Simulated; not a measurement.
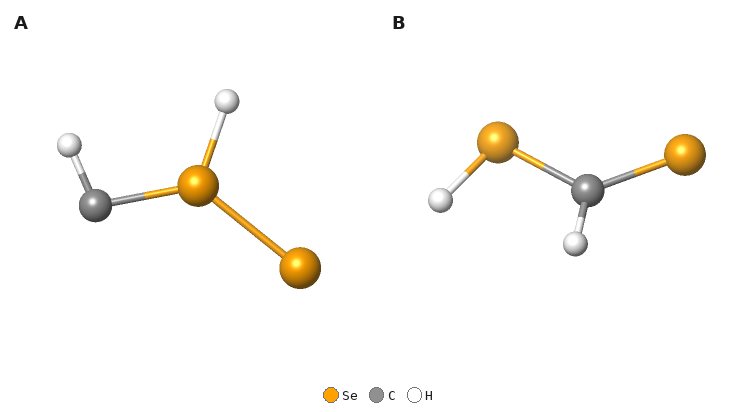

2 stationary structures of one formula. Geometries: PBE0-D4/def2-TZVP. Electronic energies: PBE0-D4/def2-TZVP, without zero-point energy. No frequency run is at hand to confirm each as a minimum.

Which structure is the most stable?

Answer. B is lowest; A lies 353.8 kJ/mol above it (Cs).

Give E(B) − E(A) in kJ/mol at these levels too: RHF-CCSD(T) (frozen core)/def2-TZVPP; PBE0-D4/def2-TZVP; PBE-D4/def2-TZVPP; B3LYP-D4/def2-TZVPP; PBE0-D4/def2-TZVPP; r2SCAN-D4/def2-TZVPP; ωB97M-V/def2-TZVPP.

```tsv
level	E(B) − E(A) (kJ/mol)
RHF-CCSD(T) (frozen core)/def2-TZVPP	−358.2
PBE0-D4/def2-TZVP	−353.8
PBE-D4/def2-TZVPP	−337.0
B3LYP-D4/def2-TZVPP	−354.9
PBE0-D4/def2-TZVPP	−354.0
r2SCAN-D4/def2-TZVPP	−347.1
ωB97M-V/def2-TZVPP	−364.0
```

Run times: 14 timed runs behind this (inputs of 5 atoms) needed 2 to 59 s of wall time each (median 5.3 s), on 2 threads of Arm Neoverse V1. The hosts were shared, and the program was a development build.
